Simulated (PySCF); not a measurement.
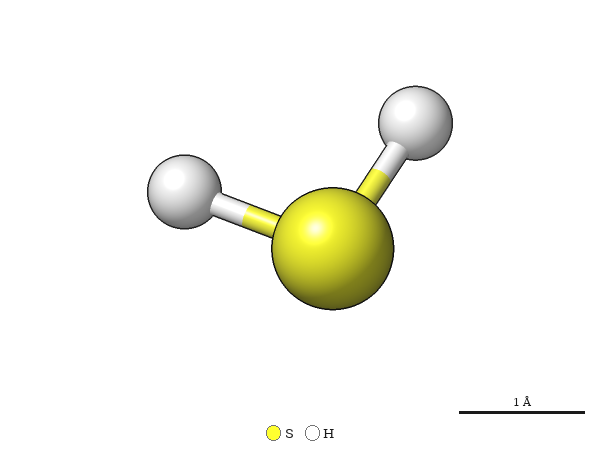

Figure made from data computed with PySCF.

Ball-and-stick drawing of a structure. Every bond is drawn as one stick, whatever its order.

Identify the structure.

It has 3 atoms: 2 hydrogen and 1 sulfur (H2S). The point group is C2v. Coordination: 1 S bent.

The PBE0-D4/def2-TZVP relaxation behind this (3 atoms in its input) took 1.6 s on 4 threads of Arm Neoverse V2. The host was shared, so the time is rough.
